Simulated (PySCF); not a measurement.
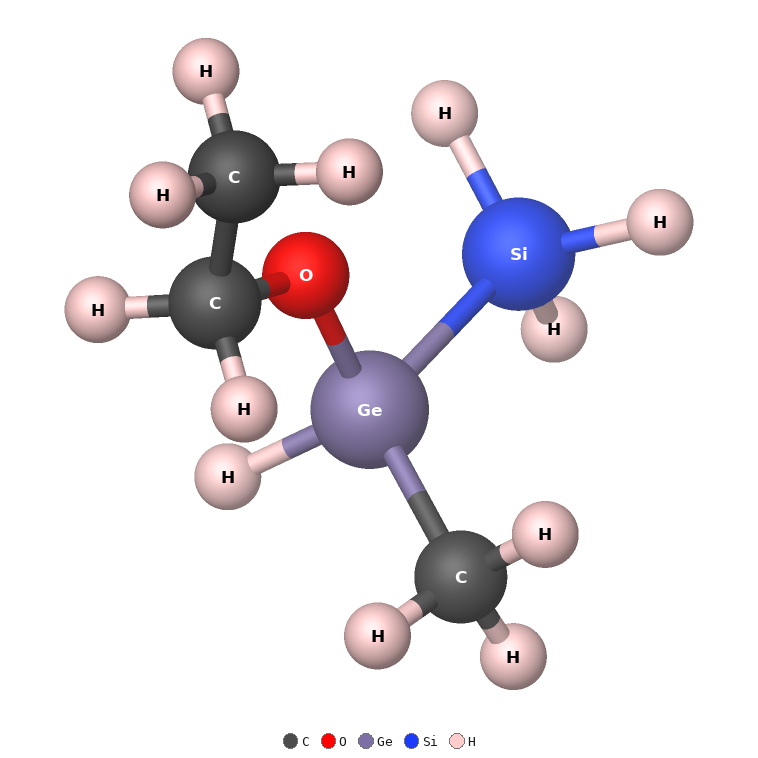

The computed structure is the end point of a GFN2-xTB optimisation. No frequency run is at hand to confirm it as a minimum. Method: ωB97X-D/def2-SVPD, gas phase (PySCF 2.14.0). Excitations: vertical, linear response.

What does the calculation give?

The species is C3H12GeOSi (`CC[O][Ge@H]([CH3])[SiH3]`).
- dipole moment: 1.24 D
- HOMO energy (Kohn–Sham orbital): −9.28 eV
- LUMO energy (Kohn–Sham orbital): 1.61 eV
- HOMO–LUMO gap: 10.89 eV
- mean static polarisability: 102.4 bohr³
- lowest vertical singlet excitation: 6.52 eV
- its oscillator strength: 0.003
- brightest of the 8 lowest singlets: 8.02 eV
- its oscillator strength: 0.14

The geometry is semi-empirical. Around Ge, Si such bond lengths and angles can be off by a tenth of an ångström or more and by several degrees, and values that hang on the shape move with them.

Time and hardware: the TDDFT wB97X-D/def2-SVPD run behind this (18 atoms in its input) took 59 s on one thread (processor not recorded).
